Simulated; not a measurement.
## Run report: SiAsH5O, molecular dynamics (part 1 of 3)

System: SiAsH5O.
Method: RKS PBE/def2-SVP.

It belongs to a series of runs on one base structure; here: dynamics from the highest image of the converged band. Figures and captions count atoms from 1; the log counts them from 0 in places.

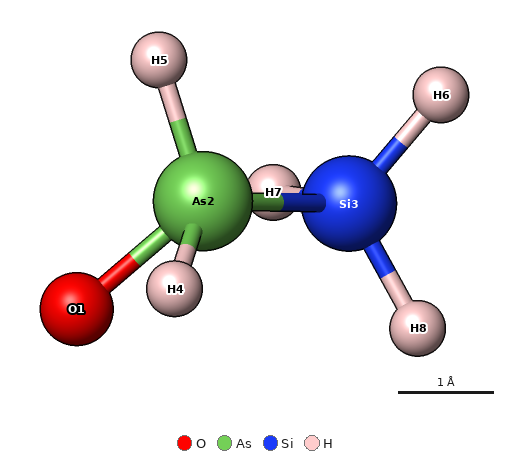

**Figure 1.** The starting structure (ball-and-stick view, seen at a tilt; atoms are numbered from 1 in the order of the input). Bond lengths as drawn: As–H 1.53 to 1.56 Å, As–O 1.75 Å, As–Si 2.42 Å and H–Si 1.50 Å.

### Input
```yaml
crystal:
  periodic: [false, false, false]
  atoms:
    - { symbol: O, position_ang: [-1.297274, 0.16804, -1.96004] }
    - { symbol: As, position_ang: [-0.532764, 0.836479, -0.531665] }
    - { symbol: Si, position_ang: [0.645364, -0.76876, 0.84333] }
    - { symbol: H, position_ang: [-2.002424, 1.170928, -0.815277] }
    - { symbol: H, position_ang: [0.594483, 1.858918, -0.861688] }
    - { symbol: H, position_ang: [1.408479, -0.039631, 1.915333] }
    - { symbol: H, position_ang: [1.573617, -1.556011, -0.039793] }
    - { symbol: H, position_ang: [-0.389471, -1.669952, 1.449801] }
basis:
  gaussian: { orbitals: def2-SVP }
hamiltonian:
  xc: pbe
md:
  timestep: 0.5
  n_steps: 200
  ensemble: nve
  temperature: 300.0
  initial_velocities: maxwell_boltzmann
  seed: 8117
```

Launched with:
```bash
dft run input.yaml --threads 2 --pin off --max-ram 3072MiB --backend cpu --events-out ev --progress --plain --runs-dir out
```

### The program's output
```
Engine: dft, x86_64-unknown-linux-gnu
Functional definition: PBE
  parameter kappa = 0.804
  parameter beta = 0.06672455060314922
  exchange = pbe_x(kappa = kappa, mu = beta*pi^2/3)
  correlation = pbe_c(beta = beta)
992 factors; their error is unknown
mean field evaluation 1: about -70806.1106 eV, gradient 7.2e1 eV
mean field evaluation 2: about -70605.4742 eV, gradient 2.0e2 eV
mean field evaluation 4: about -70808.0121 eV, gradient 5.8e1 eV
mean field evaluation 8: about -70816.9298 eV, gradient 8.9e-1 eV
mean field evaluation 16: about -70816.8575 eV, gradient 7.2e-5 eV
mean field -70816.85754522 eV, -2602.4715133967 hartree, gradient 7.2e-5 eV, S^2 0.000000; 0 other end points of the search recorded, 0 dependent functions left out
the calculation of the forces begins
reference -70816.85757678 eV, -2602.4715145565 hartree; 30, 30 occupied and 59, 59 virtual orbitals, 992 factors
md step     0: t =     0.00 fs  T =   300.0 K  F+E_penalty+E_count = -70816.85754522 eV  E_kin = 0.232668 eV  conserved = -70816.62487722 eV  (27 SCF iters)
these checks for a lower state are left out or cut short: starts, cluster_reference, orbital_swaps, neighbouring_geometries, increment
992 factors; their error is unknown
mean field -70816.85375296 eV, -2602.4713740338 hartree, gradient 6.5e-6 eV, S^2 0.000000; 0 other end points of the search recorded, 0 dependent functions left out
the calculation of the forces begins
reference -70816.85378451 eV, -2602.4713751933 hartree; 30, 30 occupied and 59, 59 virtual orbitals, 992 factors
md step     1: t =     0.50 fs  T =   295.2 K  F+E_penalty+E_count = -70816.85375296 eV  E_kin = 0.228935 eV  conserved = -70816.62481752 eV  (29 SCF iters)
[... from here on the SCF iterations and repeated set-up lines of each step are left out, up to the last step ...]
md step     2: t =     1.00 fs  T =   282.0 K  F+E_penalty+E_count = -70816.84338195 eV  E_kin = 0.218676 eV  conserved = -70816.62470625 eV  (29 SCF iters)
md step     3: t =     1.50 fs  T =   262.4 K  F+E_penalty+E_count = -70816.82809172 eV  E_kin = 0.203529 eV  conserved = -70816.62456317 eV  (29 SCF iters)
md step     4: t =     2.00 fs  T =   239.4 K  F+E_penalty+E_count = -70816.81006105 eV  E_kin = 0.185651 eV  conserved = -70816.62441015 eV  (29 SCF iters)
md step     5: t =     2.50 fs  T =   215.8 K  F+E_penalty+E_count = -70816.79165017 eV  E_kin = 0.167382 eV  conserved = -70816.62426783 eV  (29 SCF iters)
md step     6: t =     3.00 fs  T =   194.6 K  F+E_penalty+E_count = -70816.77507519 eV  E_kin = 0.150922 eV  conserved = -70816.62415307 eV  (28 SCF iters)
md step     7: t =     3.50 fs  T =   178.0 K  F+E_penalty+E_count = -70816.76213328 eV  E_kin = 0.138055 eV  conserved = -70816.62407816 eV  (28 SCF iters)
md step     8: t =     4.00 fs  T =   167.6 K  F+E_penalty+E_count = -70816.75400591 eV  E_kin = 0.129957 eV  conserved = -70816.62404874 eV  (28 SCF iters)
md step     9: t =     4.50 fs  T =   163.9 K  F+E_penalty+E_count = -70816.75116373 eV  E_kin = 0.127100 eV  conserved = -70816.62406400 eV  (28 SCF iters)
md step    10: t =     5.00 fs  T =   166.7 K  F+E_penalty+E_count = -70816.75337540 eV  E_kin = 0.129259 eV  conserved = -70816.62411671 eV  (28 SCF iters)
md step    11: t =     5.50 fs  T =   174.9 K  F+E_penalty+E_count = -70816.75981294 eV  E_kin = 0.135616 eV  conserved = -70816.62419712 eV  (27 SCF iters)
md step    12: t =     6.00 fs  T =   186.9 K  F+E_penalty+E_count = -70816.76922086 eV  E_kin = 0.144930 eV  conserved = -70816.62429100 eV  (28 SCF iters)
md step    13: t =     6.50 fs  T =   200.8 K  F+E_penalty+E_count = -70816.78013360 eV  E_kin = 0.155749 eV  conserved = -70816.62438413 eV  (28 SCF iters)
md step    14: t =     7.00 fs  T =   214.9 K  F+E_penalty+E_count = -70816.79110741 eV  E_kin = 0.166645 eV  conserved = -70816.62446254 eV  (28 SCF iters)
md step    15: t =     7.50 fs  T =   227.5 K  F+E_penalty+E_count = -70816.80095522 eV  E_kin = 0.176443 eV  conserved = -70816.62451179 eV  (28 SCF iters)
md step    16: t =     8.00 fs  T =   237.8 K  F+E_penalty+E_count = -70816.80897953 eV  E_kin = 0.184461 eV  conserved = -70816.62451837 eV  (28 SCF iters)
md step    17: t =     8.50 fs  T =   245.9 K  F+E_penalty+E_count = -70816.81518984 eV  E_kin = 0.190720 eV  conserved = -70816.62446960 eV  (27 SCF iters)
md step    18: t =     9.00 fs  T =   252.9 K  F+E_penalty+E_count = -70816.82048958 eV  E_kin = 0.196131 eV  conserved = -70816.62435877 eV  (27 SCF iters)
md step    19: t =     9.50 fs  T =   261.2 K  F+E_penalty+E_count = -70816.82678023 eV  E_kin = 0.202593 eV  conserved = -70816.62418757 eV  (30 SCF iters)
md step    20: t =    10.00 fs  T =   274.6 K  F+E_penalty+E_count = -70816.83692613 eV  E_kin = 0.212957 eV  conserved = -70816.62396874 eV  (28 SCF iters)
md step    21: t =    10.50 fs  T =   297.6 K  F+E_penalty+E_count = -70816.85452648 eV  E_kin = 0.230795 eV  conserved = -70816.62373134 eV  (29 SCF iters)
md step    22: t =    11.00 fs  T =   335.2 K  F+E_penalty+E_count = -70816.88346409 eV  E_kin = 0.259949 eV  conserved = -70816.62351548 eV  (29 SCF iters)
md step    23: t =    11.50 fs  T =   391.9 K  F+E_penalty+E_count = -70816.92729266 eV  E_kin = 0.303929 eV  conserved = -70816.62336401 eV  (28 SCF iters)
md step    24: t =    12.00 fs  T =   471.0 K  F+E_penalty+E_count = -70816.98859059 eV  E_kin = 0.365279 eV  conserved = -70816.62331118 eV  (28 SCF iters)
md step    25: t =    12.50 fs  T =   573.9 K  F+E_penalty+E_count = -70817.06845005 eV  E_kin = 0.445075 eV  conserved = -70816.62337484 eV  (27 SCF iters)
md step    26: t =    13.00 fs  T =   699.7 K  F+E_penalty+E_count = -70817.16622821 eV  E_kin = 0.542675 eV  conserved = -70816.62355289 eV  (27 SCF iters)
md step    27: t =    13.50 fs  T =   845.5 K  F+E_penalty+E_count = -70817.27959927 eV  E_kin = 0.655772 eV  conserved = -70816.62382680 eV  (27 SCF iters)
md step    28: t =    14.00 fs  T =  1006.6 K  F+E_penalty+E_count = -70817.40484665 eV  E_kin = 0.780677 eV  conserved = -70816.62416996 eV  (26 SCF iters)
md step    29: t =    14.50 fs  T =  1176.9 K  F+E_penalty+E_count = -70817.53727917 eV  E_kin = 0.912728 eV  conserved = -70816.62455093 eV  (26 SCF iters)
md step    30: t =    15.00 fs  T =  1349.7 K  F+E_penalty+E_count = -70817.67169003 eV  E_kin = 1.046752 eV  conserved = -70816.62493814 eV  (26 SCF iters)
md step    31: t =    15.50 fs  T =  1518.3 K  F+E_penalty+E_count = -70817.80280591 eV  E_kin = 1.177502 eV  conserved = -70816.62530393 eV  (27 SCF iters)
md step    32: t =    16.00 fs  T =  1676.3 K  F+E_penalty+E_count = -70817.92567569 eV  E_kin = 1.300048 eV  conserved = -70816.62562818 eV  (27 SCF iters)
md step    33: t =    16.50 fs  T =  1818.1 K  F+E_penalty+E_count = -70818.03596788 eV  E_kin = 1.410074 eV  conserved = -70816.62589378 eV  (27 SCF iters)
md step    34: t =    17.00 fs  T =  1939.4 K  F+E_penalty+E_count = -70818.13021244 eV  E_kin = 1.504125 eV  conserved = -70816.62608791 eV  (27 SCF iters)
md step    35: t =    17.50 fs  T =  2036.9 K  F+E_penalty+E_count = -70818.20597372 eV  E_kin = 1.579768 eV  conserved = -70816.62620590 eV  (28 SCF iters)
md step    36: t =    18.00 fs  T =  2109.0 K  F+E_penalty+E_count = -70818.26193498 eV  E_kin = 1.635694 eV  conserved = -70816.62624106 eV  (28 SCF iters)
md step    37: t =    18.50 fs  T =  2155.5 K  F+E_penalty+E_count = -70818.29792781 eV  E_kin = 1.671726 eV  conserved = -70816.62620200 eV  (28 SCF iters)
md step    38: t =    19.00 fs  T =  2177.4 K  F+E_penalty+E_count = -70818.31481314 eV  E_kin = 1.688712 eV  conserved = -70816.62610161 eV  (28 SCF iters)
md step    39: t =    19.50 fs  T =  2176.9 K  F+E_penalty+E_count = -70818.31426833 eV  E_kin = 1.688309 eV  conserved = -70816.62595940 eV  (28 SCF iters)
md step    40: t =    20.00 fs  T =  2156.8 K  F+E_penalty+E_count = -70818.29849218 eV  E_kin = 1.672694 eV  conserved = -70816.62579797 eV  (28 SCF iters)
md step    41: t =    20.50 fs  T =  2120.1 K  F+E_penalty+E_count = -70818.26986638 eV  E_kin = 1.644226 eV  conserved = -70816.62564021 eV  (29 SCF iters)
md step    42: t =    21.00 fs  T =  2069.6 K  F+E_penalty+E_count = -70818.23063059 eV  E_kin = 1.605125 eV  conserved = -70816.62550513 eV  (29 SCF iters)
md step    43: t =    21.50 fs  T =  2007.9 K  F+E_penalty+E_count = -70818.18263009 eV  E_kin = 1.557227 eV  conserved = -70816.62540262 eV  (28 SCF iters)
md step    44: t =    22.00 fs  T =  1936.5 K  F+E_penalty+E_count = -70818.12719143 eV  E_kin = 1.501858 eV  conserved = -70816.62533341 eV  (28 SCF iters)
md step    45: t =    22.50 fs  T =  1856.5 K  F+E_penalty+E_count = -70818.06514198 eV  E_kin = 1.439853 eV  conserved = -70816.62528849 eV  (29 SCF iters)
md step    46: t =    23.00 fs  T =  1768.7 K  F+E_penalty+E_count = -70817.99697434 eV  E_kin = 1.371724 eV  conserved = -70816.62525037 eV  (29 SCF iters)
md step    47: t =    23.50 fs  T =  1673.5 K  F+E_penalty+E_count = -70817.92312460 eV  E_kin = 1.297927 eV  conserved = -70816.62519774 eV  (29 SCF iters)
md step    48: t =    24.00 fs  T =  1572.0 K  F+E_penalty+E_count = -70817.84429617 eV  E_kin = 1.219184 eV  conserved = -70816.62511193 eV  (29 SCF iters)
md step    49: t =    24.50 fs  T =  1465.7 K  F+E_penalty+E_count = -70817.76174620 eV  E_kin = 1.136764 eV  conserved = -70816.62498229 eV  (29 SCF iters)
md step    50: t =    25.00 fs  T =  1357.3 K  F+E_penalty+E_count = -70817.67744834 eV  E_kin = 1.052639 eV  conserved = -70816.62480951 eV  (29 SCF iters)
md step    51: t =    25.50 fs  T =  1250.0 K  F+E_penalty+E_count = -70817.59405569 eV  E_kin = 0.969444 eV  conserved = -70816.62461189 eV  (29 SCF iters)
md step    52: t =    26.00 fs  T =  1147.8 K  F+E_penalty+E_count = -70817.51461388 eV  E_kin = 0.890194 eV  conserved = -70816.62441946 eV  (30 SCF iters)
md step    53: t =    26.50 fs  T =  1054.5 K  F+E_penalty+E_count = -70817.44208304 eV  E_kin = 0.817815 eV  conserved = -70816.62426787 eV  (30 SCF iters)
md step    54: t =    27.00 fs  T =   973.0 K  F+E_penalty+E_count = -70817.37878516 eV  E_kin = 0.754598 eV  conserved = -70816.62418682 eV  (30 SCF iters)
md step    55: t =    27.50 fs  T =   904.8 K  F+E_penalty+E_count = -70817.32594943 eV  E_kin = 0.701760 eV  conserved = -70816.62418920 eV  (30 SCF iters)
md step    56: t =    28.00 fs  T =   850.0 K  F+E_penalty+E_count = -70817.28351397 eV  E_kin = 0.659248 eV  conserved = -70816.62426632 eV  (30 SCF iters)
md step    57: t =    28.50 fs  T =   807.0 K  F+E_penalty+E_count = -70817.25025536 eV  E_kin = 0.625863 eV  conserved = -70816.62439253 eV  (30 SCF iters)
md step    58: t =    29.00 fs  T =   773.2 K  F+E_penalty+E_count = -70817.22418497 eV  E_kin = 0.599650 eV  conserved = -70816.62453456 eV  (30 SCF iters)
md step    59: t =    29.50 fs  T =   745.8 K  F+E_penalty+E_count = -70817.20306016 eV  E_kin = 0.578399 eV  conserved = -70816.62466114 eV  (30 SCF iters)
md step    60: t =    30.00 fs  T =   722.2 K  F+E_penalty+E_count = -70817.18484953 eV  E_kin = 0.560094 eV  conserved = -70816.62475557 eV  (30 SCF iters)
md step    61: t =    30.50 fs  T =   700.4 K  F+E_penalty+E_count = -70817.16802068 eV  E_kin = 0.543207 eV  conserved = -70816.62481384 eV  (30 SCF iters)
md step    62: t =    31.00 fs  T =   679.2 K  F+E_penalty+E_count = -70817.15163049 eV  E_kin = 0.526786 eV  conserved = -70816.62484402 eV  (29 SCF iters)
md step    63: t =    31.50 fs  T =   658.1 K  F+E_penalty+E_count = -70817.13524451 eV  E_kin = 0.510388 eV  conserved = -70816.62485627 eV  (29 SCF iters)
md step    64: t =    32.00 fs  T =   636.9 K  F+E_penalty+E_count = -70817.11878169 eV  E_kin = 0.493919 eV  conserved = -70816.62486253 eV  (28 SCF iters)
md step    65: t =    32.50 fs  T =   615.7 K  F+E_penalty+E_count = -70817.10235319 eV  E_kin = 0.477484 eV  conserved = -70816.62486875 eV  (28 SCF iters)
md step    66: t =    33.00 fs  T =   594.8 K  F+E_penalty+E_count = -70817.08618835 eV  E_kin = 0.461319 eV  conserved = -70816.62486944 eV  (29 SCF iters)
md step    67: t =    33.50 fs  T =   574.9 K  F+E_penalty+E_count = -70817.07071566 eV  E_kin = 0.445869 eV  conserved = -70816.62484622 eV  (29 SCF iters)
md step    68: t =    34.00 fs  T =   557.1 K  F+E_penalty+E_count = -70817.05683010 eV  E_kin = 0.432059 eV  conserved = -70816.62477071 eV  (27 SCF iters)
md step    69: t =    34.50 fs  T =   543.7 K  F+E_penalty+E_count = -70817.04630233 eV  E_kin = 0.421691 eV  conserved = -70816.62461141 eV  (27 SCF iters)
md step    70: t =    35.00 fs  T =   538.7 K  F+E_penalty+E_count = -70817.04218316 eV  E_kin = 0.417829 eV  conserved = -70816.62435429 eV  (29 SCF iters)
md step    71: t =    35.50 fs  T =   547.9 K  F+E_penalty+E_count = -70817.04891873 eV  E_kin = 0.424892 eV  conserved = -70816.62402624 eV  (29 SCF iters)
md step    72: t =    36.00 fs  T =   577.8 K  F+E_penalty+E_count = -70817.07184503 eV  E_kin = 0.448134 eV  conserved = -70816.62371063 eV  (28 SCF iters)
md step    73: t =    36.50 fs  T =   634.8 K  F+E_penalty+E_count = -70817.11587536 eV  E_kin = 0.492341 eV  conserved = -70816.62353472 eV  (28 SCF iters)
md step    74: t =    37.00 fs  T =   722.1 K  F+E_penalty+E_count = -70817.18361287 eV  E_kin = 0.559994 eV  conserved = -70816.62361856 eV  (28 SCF iters)
md step    75: t =    37.50 fs  T =   837.6 K  F+E_penalty+E_count = -70817.27363492 eV  E_kin = 0.649624 eV  conserved = -70816.62401135 eV  (28 SCF iters)
md step    76: t =    38.00 fs  T =   973.8 K  F+E_penalty+E_count = -70817.37986875 eV  E_kin = 0.755220 eV  conserved = -70816.62464880 eV  (27 SCF iters)
md step    77: t =    38.50 fs  T =  1118.2 K  F+E_penalty+E_count = -70817.49258452 eV  E_kin = 0.867206 eV  conserved = -70816.62537875 eV  (27 SCF iters)
md step    78: t =    39.00 fs  T =  1256.7 K  F+E_penalty+E_count = -70817.60067233 eV  E_kin = 0.974648 eV  conserved = -70816.62602433 eV  (28 SCF iters)
md step    79: t =    39.50 fs  T =  1376.8 K  F+E_penalty+E_count = -70817.69425868 eV  E_kin = 1.067802 eV  conserved = -70816.62645650 eV  (27 SCF iters)
md step    80: t =    40.00 fs  T =  1469.9 K  F+E_penalty+E_count = -70817.76665469 eV  E_kin = 1.140033 eV  conserved = -70816.62662142 eV  (27 SCF iters)
md step    81: t =    40.50 fs  T =  1532.6 K  F+E_penalty+E_count = -70817.81517468 eV  E_kin = 1.188636 eV  conserved = -70816.62653828 eV  (28 SCF iters)
md step    82: t =    41.00 fs  T =  1566.1 K  F+E_penalty+E_count = -70817.84086356 eV  E_kin = 1.214585 eV  conserved = -70816.62627819 eV  (28 SCF iters)
md step    83: t =    41.50 fs  T =  1575.0 K  F+E_penalty+E_count = -70817.84745798 eV  E_kin = 1.221527 eV  conserved = -70816.62593099 eV  (28 SCF iters)
md step    84: t =    42.00 fs  T =  1565.9 K  F+E_penalty+E_count = -70817.84003176 eV  E_kin = 1.214449 eV  conserved = -70816.62558261 eV  (29 SCF iters)
md step    85: t =    42.50 fs  T =  1545.2 K  F+E_penalty+E_count = -70817.82369464 eV  E_kin = 1.198397 eV  conserved = -70816.62529802 eV  (28 SCF iters)
md step    86: t =    43.00 fs  T =  1518.3 K  F+E_penalty+E_count = -70817.80261464 eV  E_kin = 1.177505 eV  conserved = -70816.62510944 eV  (29 SCF iters)
md step    87: t =    43.50 fs  T =  1488.6 K  F+E_penalty+E_count = -70817.77952589 eV  E_kin = 1.154511 eV  conserved = -70816.62501495 eV  (29 SCF iters)
md step    88: t =    44.00 fs  T =  1458.0 K  F+E_penalty+E_count = -70817.75574633 eV  E_kin = 1.130759 eV  conserved = -70816.62498714 eV  (29 SCF iters)
md step    89: t =    44.50 fs  T =  1426.8 K  F+E_penalty+E_count = -70817.73158202 eV  E_kin = 1.106595 eV  conserved = -70816.62498745 eV  (28 SCF iters)
md step    90: t =    45.00 fs  T =  1395.0 K  F+E_penalty+E_count = -70817.70690504 eV  E_kin = 1.081923 eV  conserved = -70816.62498179 eV  (29 SCF iters)
md step    91: t =    45.50 fs  T =  1362.6 K  F+E_penalty+E_count = -70817.68168872 eV  E_kin = 1.056742 eV  conserved = -70816.62494715 eV  (30 SCF iters)
md step    92: t =    46.00 fs  T =  1330.0 K  F+E_penalty+E_count = -70817.65636886 eV  E_kin = 1.031493 eV  conserved = -70816.62487556 eV  (30 SCF iters)
md step    93: t =    46.50 fs  T =  1298.7 K  F+E_penalty+E_count = -70817.63197809 eV  E_kin = 1.007206 eV  conserved = -70816.62477232 eV  (30 SCF iters)
md step    94: t =    47.00 fs  T =  1270.6 K  F+E_penalty+E_count = -70817.61007664 eV  E_kin = 0.985427 eV  conserved = -70816.62464941 eV  (30 SCF iters)
md step    95: t =    47.50 fs  T =  1248.2 K  F+E_penalty+E_count = -70817.59255474 eV  E_kin = 0.968031 eV  conserved = -70816.62452384 eV  (30 SCF iters)
md step    96: t =    48.00 fs  T =  1233.9 K  F+E_penalty+E_count = -70817.58136881 eV  E_kin = 0.956956 eV  conserved = -70816.62441330 eV  (30 SCF iters)
md step    97: t =    48.50 fs  T =  1230.0 K  F+E_penalty+E_count = -70817.57826934 eV  E_kin = 0.953937 eV  conserved = -70816.62433247 eV  (30 SCF iters)
md step    98: t =    49.00 fs  T =  1238.2 K  F+E_penalty+E_count = -70817.58455773 eV  E_kin = 0.960263 eV  conserved = -70816.62429447 eV  (29 SCF iters)
md step    99: t =    49.50 fs  T =  1259.2 K  F+E_penalty+E_count = -70817.60087969 eV  E_kin = 0.976571 eV  conserved = -70816.62430908 eV  (29 SCF iters)
md step   100: t =    50.00 fs  T =  1292.8 K  F+E_penalty+E_count = -70817.62706566 eV  E_kin = 1.002681 eV  conserved = -70816.62438428 eV  (29 SCF iters)
md step   101: t =    50.50 fs  T =  1337.7 K  F+E_penalty+E_count = -70817.66200908 eV  E_kin = 1.037480 eV  conserved = -70816.62452917 eV  (29 SCF iters)
md step   102: t =    51.00 fs  T =  1391.0 K  F+E_penalty+E_count = -70817.70355279 eV  E_kin = 1.078804 eV  conserved = -70816.62474919 eV  (29 SCF iters)
md step   103: t =    51.50 fs  T =  1448.4 K  F+E_penalty+E_count = -70817.74839107 eV  E_kin = 1.123336 eV  conserved = -70816.62505494 eV  (30 SCF iters)
md step   104: t =    52.00 fs  T =  1504.1 K  F+E_penalty+E_count = -70817.79195653 eV  E_kin = 1.166502 eV  conserved = -70816.62545487 eV  (29 SCF iters)
md step   105: t =    52.50 fs  T =  1550.4 K  F+E_penalty+E_count = -70817.82834333 eV  E_kin = 1.202391 eV  conserved = -70816.62595230 eV  (29 SCF iters)
md step   106: t =    53.00 fs  T =  1578.0 K  F+E_penalty+E_count = -70817.85035195 eV  E_kin = 1.223822 eV  conserved = -70816.62653020 eV  (29 SCF iters)
md step   107: t =    53.50 fs  T =  1576.6 K  F+E_penalty+E_count = -70817.84984283 eV  E_kin = 1.222710 eV  conserved = -70816.62713295 eV  (29 SCF iters)
```

The PBE/def2-SVP dynamics run behind this (8 atoms in its input) took 96 s (wall time) on 2 threads of AMD EPYC 9R45 (Zen 5), with a peak memory of 0.14 GiB. The host was shared, so the time is rough. The program was a development build.
